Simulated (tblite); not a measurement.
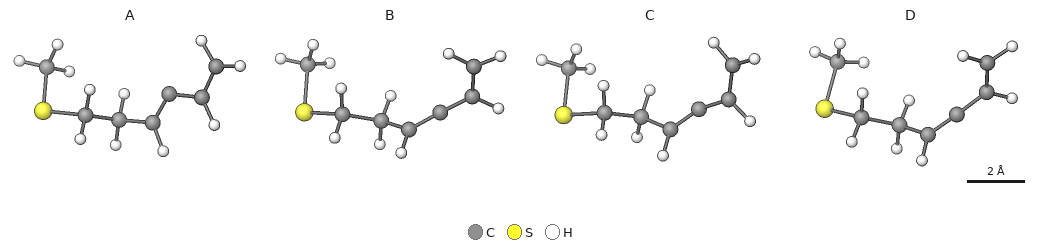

4 geometries from one relaxation of C$_{7}$H$_{11}$S (multiplicity 2), in shuffled order. A ball-and-stick model, seen at a tilt.

Method: GFN2-xTB geometry optimisation, gas phase (tblite 0.8.0). 

Q: Put them in the order of the run, from the start to the converged end.

A: A, C, B, D. They are steps 0, 34, 59, 157, at +25.8 kcal/mol, +10.8 kcal/mol, +1.56 kcal/mol relative to the last. After 157 geometry steps the energy has fallen by 25.8 kcal/mol. An H atom moves most after the best rigid fit: 1.73 Å. Largest moves by element: H 1.73 Å, C 0.79 Å, S 0.29 Å. Some distances before and after: C–C 1.446 → 1.347 Å, C–C 1.320 → 1.374 Å, C–H 1.126 → 1.086 Å, C–C 1.486 → 1.522 Å. Among the angles between lasting bonds that change: C–C–C 123.1° → 176.4°, C–C–C 117.8° → 124.9°, C–S–C 106.7° → 100.2°. Groups turn about C–C by about 35°.

The GFN2-xTB geometry optimisation behind this (19 atoms in its input) took 3.9 s on one thread of Intel Xeon at 2.5 GHz, with a peak memory of 0.18 GiB. The host was shared, so the time is rough.
